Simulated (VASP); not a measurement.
Band-structure run of Ta3Si3N (part 1 of 3)

The run: band-structure run of Ta3Si3N (7 atoms in the cell). Method and program: Kohn-Sham DFT of a periodic cell, PBE, spin-orbit coupling, VASP PAW PBE potentials, recommended, no spin polarisation (VASP 6.6.1).

The structure was built on a prototype by a generator; it need not be a known phase.

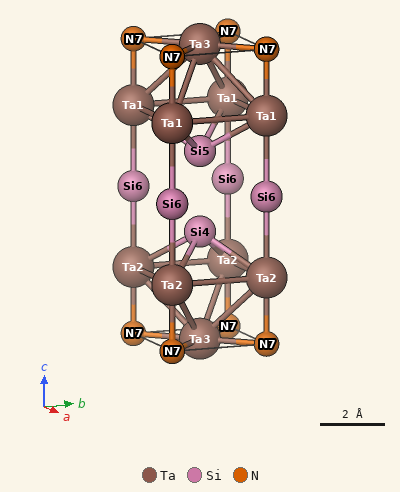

*The structure as given in the input (ball-and-stick view of the cell of the calculation, seen slightly off an axis; atoms are numbered from 1 in the order of the input).*

## INCAR
```
SYSTEM = Ta3Si3N
PREC = Accurate
ENCUT = 520
EDIFF = 1E-6
ISMEAR = 0
SIGMA = 0.1
LREAL = .False.
LASPH = .True.
NELM = 80
ALGO = Normal
ISIF = 2
LWAVE = .False.
LCHARG = .False.
MAGMOM = 0 0 0 0 0 0 0 0 0 0 0 0 0 0 0 0 0 0 0 0 0
LORBIT = 11
LSORBIT = .True.
GGA_COMPAT = .False.
LMAXMIX = 4
GGA = PE
KPAR = 4
```

## KPOINTS
```
Automatic mesh
0
Gamma
  10 10 4
  0 0 0
```

## KPOINTS_OPT
```
path GXMGZRAZ,XR,MA
15
line-mode
reciprocal
 0.0000000000  0.0000000000  0.0000000000  G
 0.0000000000  0.5000000000  0.0000000000  X

 0.0000000000  0.5000000000  0.0000000000  X
 0.5000000000  0.5000000000  0.0000000000  M

 0.5000000000  0.5000000000  0.0000000000  M
 0.0000000000  0.0000000000  0.0000000000  G

 0.0000000000  0.0000000000  0.0000000000  G
 0.0000000000  0.0000000000  0.5000000000  Z

 0.0000000000  0.0000000000  0.5000000000  Z
 0.0000000000  0.5000000000  0.5000000000  R

 0.0000000000  0.5000000000  0.5000000000  R
 0.5000000000  0.5000000000  0.5000000000  A

 0.5000000000  0.5000000000  0.5000000000  A
 0.0000000000  0.0000000000  0.5000000000  Z

 0.0000000000  0.5000000000  0.0000000000  X
 0.0000000000  0.5000000000  0.5000000000  R

 0.5000000000  0.5000000000  0.0000000000  M
 0.5000000000  0.5000000000  0.5000000000  A
```

## POSCAR
```
Ta3Si3N
1.0
    3.2220200000      0.0000000000      0.0000000000
    0.0000000000      3.2220200000      0.0000000000
    0.0000000000      0.0000000000      9.4824000000
Ta Si N
3 3 1
Direct
    0.0000000000      0.0000000000      0.7745660000
    0.0000000000      0.0000000000      0.2254340000
    0.5000000000      0.5000000000      0.0000000000
    0.5000000000      0.5000000000      0.3633380000
    0.5000000000      0.5000000000      0.6366620000
    0.0000000000      0.0000000000      0.5000000000
    0.0000000000      0.0000000000      0.0000000000
```

Run as:
```bash
cat potpaw_PBE.64/Ta_pv/POTCAR potpaw_PBE.64/Si/POTCAR potpaw_PBE.64/N/POTCAR > POTCAR
mpirun -np 4 vasp_ncl > vasp.out
```

## OSZICAR
```
N       E                     dE             d eps       ncg     rms          rms(c)
DAV:   1     0.421522211789E+03    0.42152E+03   -0.25943E+04  7560   0.164E+03
DAV:   2    -0.386214000131E+02   -0.46014E+03   -0.44787E+03  8440   0.449E+02
DAV:   3    -0.685268672758E+02   -0.29905E+02   -0.28986E+02  9672   0.101E+02
DAV:   4    -0.694561280180E+02   -0.92926E+00   -0.90972E+00  9120   0.161E+01
DAV:   5    -0.694837924696E+02   -0.27664E-01   -0.27585E-01  9596   0.261E+00    0.312E+01
DAV:   6    -0.651823118505E+02    0.43015E+01   -0.31466E+01  9404   0.291E+01    0.147E+01
DAV:   7    -0.649035030202E+02    0.27881E+00   -0.10146E+01  9284   0.138E+01    0.797E+00
DAV:   8    -0.644979283439E+02    0.40557E+00   -0.23195E+00  9496   0.101E+01    0.228E+00
DAV:   9    -0.644779096825E+02    0.20019E-01   -0.26006E-01  8912   0.299E+00    0.550E-01
DAV:  10    -0.644780824344E+02   -0.17275E-03   -0.85529E-02  9488   0.132E+00    0.396E-01
DAV:  11    -0.644763155720E+02    0.17669E-02   -0.86179E-03  9480   0.501E-01    0.228E-01
DAV:  12    -0.644762832114E+02    0.32361E-04   -0.53421E-03  9328   0.306E-01    0.118E-01
DAV:  13    -0.644762095499E+02    0.73661E-04   -0.69078E-04  9504   0.131E-01    0.238E-02
DAV:  14    -0.644762087641E+02    0.78581E-06   -0.95999E-05  9200   0.519E-02    0.131E-02
DAV:  15    -0.644762075951E+02    0.11690E-05   -0.67823E-06  8316   0.146E-02    0.598E-03
DAV:  16    -0.644762070366E+02    0.55844E-06   -0.11712E-06  5752   0.533E-03
   1 F= -.64476207E+02 E0= -.64468415E+02  d E =-.155847E-01  mag=    -0.0000     0.0000    -0.0000
       N       E                     dE             ncg
DAV:   1     0.817142153060E+04   -0.47056E+05     7560
DAV:   2    -0.209245157084E+05   -0.29096E+05     8428
DAV:   3    -0.228406438864E+05   -0.19161E+04     9980
DAV:   4    -0.229106677775E+05   -0.70024E+02     9328
DAV:   5    -0.229134091905E+05   -0.27414E+01     9972
DAV:   6    -0.229134930082E+05   -0.83818E-01     9480
DAV:   7    -0.229134972460E+05   -0.42378E-02    10092
DAV:   8    -0.229134974963E+05   -0.25035E-03     8720
DAV:   9    -0.229134975130E+05   -0.16732E-04     6784
DAV:  10    -0.229134975146E+05   -0.16066E-05     6016
DAV:  11    -0.229134975148E+05   -0.20529E-06     5488
       N       E                     dE             ncg
DAV:   1     0.736387499238E+04   -0.83573E+05     7576
DAV:   2    -0.213970047558E+05   -0.28761E+05     8464
DAV:   3    -0.231947285548E+05   -0.17977E+04     9816
DAV:   4    -0.232547090263E+05   -0.59980E+02     9264
DAV:   5    -0.232567918429E+05   -0.20828E+01     9620
DAV:   6    -0.232568557107E+05   -0.63868E-01     9348
DAV:   7    -0.232568586594E+05   -0.29487E-02     9772
DAV:   8    -0.232568588109E+05   -0.15152E-03     8456
DAV:   9    -0.232568588218E+05   -0.10834E-04     6484
DAV:  10    -0.232568588226E+05   -0.81445E-06     5980
       N       E                     dE             ncg
DAV:   1     0.860659712701E+05   -0.18641E+05     1088
DAV:   2     0.821021242480E+05   -0.39638E+04     1216
DAV:   3     0.818743069703E+05   -0.22782E+03     1352
DAV:   4     0.818683971169E+05   -0.59099E+01     1272
DAV:   5     0.818682217919E+05   -0.17532E+00     1376
DAV:   6     0.818682174949E+05   -0.42970E-02     1296
DAV:   7     0.818682172745E+05   -0.22039E-03     1408
DAV:   8     0.818682172675E+05   -0.70238E-05     1144
DAV:   9     0.818682172672E+05   -0.32496E-06      904
```

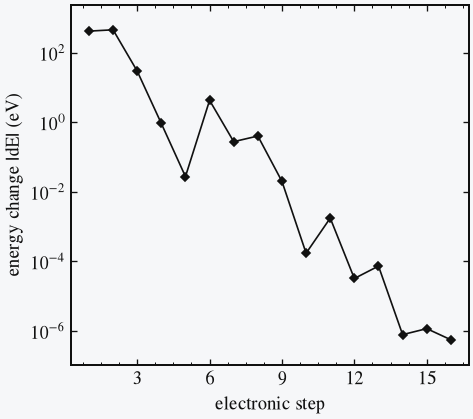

*Convergence of the self-consistent field: energy change |dE| against the electronic step.*

It takes 16 electronic steps. The density is held fixed in the first few steps, and dE rises again when its update begins.

## Parts of OUTCAR
```
SYSTEM = Ta3Si3N
   PREC = Accurate
   ENCUT = 520
   EDIFF = 1E-6
   ISMEAR = 0
   LREAL = .False.
   LASPH = .True.
   NELM = 80
   ISIF = 2
   LORBIT = 11
   LSORBIT = .True.
   GGA = PE

 ion  position               nearest neighbor table
   1  0.000  0.000  0.775-   7 2.14   6 2.60   5 2.63   5 2.63   5 2.63   5 2.63   3 3.12   3 3.12
                             3 3.12   3 3.12
   2  0.000  0.000  0.225-   7 2.14   6 2.60   4 2.63   4 2.63   4 2.63   4 2.63   3 3.12   3 3.12
                             3 3.12   3 3.12
   3  0.500  0.500  0.000-   7 2.28   7 2.28   7 2.28   7 2.28   2 3.12   2 3.12   1 3.12   2 3.12
                             1 3.12   1 3.12   2 3.12   1 3.12
   4  0.500  0.500  0.363-   5 2.59   6 2.62   6 2.62   6 2.62   6 2.62   2 2.63   2 2.63   2 2.63
                             2 2.63
   5  0.500  0.500  0.637-   4 2.59   6 2.62   6 2.62   6 2.62   6 2.62   1 2.63   1 2.63   1 2.63
                             1 2.63
   6  0.000  0.000  0.500-   1 2.60   2 2.60   4 2.62   5 2.62   4 2.62   5 2.62   4 2.62   5 2.62
                             4 2.62   5 2.62
   7  0.000  0.000  0.000-   1 2.14   2 2.14   3 2.28   3 2.28   3 2.28   3 2.28

  LATTYP: Found a simple tetragonal cell.
 ALAT       =     3.2220200000
 C/A-ratio  =     2.9429984916

  Lattice vectors:

 A1 = (   3.2220200000,   0.0000000000,   0.0000000000)
 A2 = (   0.0000000000,   3.2220200000,   0.0000000000)
 A3 = (   0.0000000000,   0.0000000000,   9.4824000000)

Analysis of symmetry for initial positions (statically):
=====================================================================
 Subroutine PRICEL returns:
 Original cell was already a primitive cell.

 Routine SETGRP: Setting up the symmetry group for a
 simple tetragonal supercell.

 Subroutine GETGRP returns: Found 16 space group operations
 (whereof 16 operations were pure point group operations)
 out of a pool of 16 trial point group operations.

The static configuration has the point symmetry D_4h.

Analysis of symmetry for dynamics (positions and initial velocities):
=====================================================================
 Subroutine PRICEL returns:
 Original cell was already a primitive cell.

 Routine SETGRP: Setting up the symmetry group for a
 simple tetragonal supercell.

 Subroutine GETGRP returns: Found 16 space group operations
 (whereof 16 operations were pure point group operations)
 out of a pool of 16 trial point group operations.

The dynamic configuration has the point symmetry D_4h.

Analysis of structural, dynamic, and magnetic symmetry:
=====================================================================
 Subroutine PRICEL returns:
 Original cell was already a primitive cell.

 Routine SETGRP: Setting up the symmetry group for a
 simple tetragonal supercell.

 Subroutine GETGRP returns: Found 16 space group operations
 (whereof 16 operations were pure point group operations)
 out of a pool of 16 trial point group operations.

The overall configuration has the point symmetry D_4h.

 Subroutine INISYM returns: Found 16 space group operations
 (whereof 16 operations are pure point group operations),
 and found     1 'primitive' translations

----------------------------------------------------------------------------------------

                                     Primitive cell

  volume of cell :      98.4407

  direct lattice vectors                    reciprocal lattice vectors
     3.222020000  0.000000000  0.000000000     0.310364306  0.000000000  0.000000000
     0.000000000  3.222020000  0.000000000     0.000000000  0.310364306  0.000000000
     0.000000000  0.000000000  9.482400000     0.000000000  0.000000000  0.105458534

  length of vectors
     3.222020000  3.222020000  9.482400000     0.310364306  0.310364306  0.105458534

  position of ions in fractional coordinates (direct lattice)
     0.000000000  0.000000000  0.774566000
     0.000000000  0.000000000  0.225434000
     0.500000000  0.500000000  0.000000000
     0.500000000  0.500000000  0.363338000
     0.500000000  0.500000000  0.636662000
     0.000000000  0.000000000  0.500000000
     0.000000000  0.000000000  0.000000000

  ion indices of the primitive-cell ions
   primitive index   ion index
                 1           1
                 2           2
                 3           3
                 4           4
                 5           5
                 6           6
                 7           7

----------------------------------------------------------------------------------------

 KPOINTS: Automatic mesh

Automatic generation of k-mesh.
 Grid dimensions read from file:
 generate k-points for:   10   10    4

 Generating k-lattice:

  Cartesian coordinates                     Fractional coordinates (reciprocal lattice)
     0.031036431  0.000000000  0.000000000     0.100000000  0.000000000  0.000000000
     0.000000000  0.031036431  0.000000000     0.000000000  0.100000000  0.000000000
     0.000000000  0.000000000  0.026364633     0.000000000  0.000000000  0.250000000

  Length of vectors
     0.031036431  0.031036431  0.026364633

  Shift w.r.t. Gamma in fractional coordinates (k-lattice)
     0.000000000  0.000000000  0.000000000

 Subroutine IBZKPT returns following result:
 ===========================================

 Found     63 irreducible k-points:

 Following reciprocal coordinates:
            Coordinates               Weight
  0.000000  0.000000  0.000000      1.000000
  0.100000  0.000000  0.000000      4.000000
  0.200000  0.000000  0.000000      4.000000
  0.300000  0.000000  0.000000      4.000000
  0.400000  0.000000  0.000000      4.000000
  0.500000  0.000000  0.000000      2.000000
  0.100000  0.100000  0.000000      4.000000
  0.200000  0.100000  0.000000      8.000000
  0.300000  0.100000  0.000000      8.000000
  0.400000  0.100000  0.000000      8.000000
  0.500000  0.100000  0.000000      4.000000
  0.200000  0.200000  0.000000      4.000000
  0.300000  0.200000  0.000000      8.000000
  0.400000  0.200000  0.000000      8.000000
  0.500000  0.200000  0.000000      4.000000
  0.300000  0.300000  0.000000      4.000000
  0.400000  0.300000  0.000000      8.000000
  0.500000  0.300000  0.000000      4.000000
  0.400000  0.400000  0.000000      4.000000
  0.500000  0.400000  0.000000      4.000000
  0.500000  0.500000  0.000000      1.000000
  0.000000  0.000000  0.250000      2.000000
  0.100000  0.000000  0.250000      8.000000
  0.200000  0.000000  0.250000      8.000000
 [... further k-points ...]
```

The PBE band structure with spin-orbit coupling behind this (7 atoms in its input) took 5 min (wall time) on 4 MPI ranks of Intel Xeon 6975P-C (Granite Rapids). The host was shared with other jobs, which can slow a run.
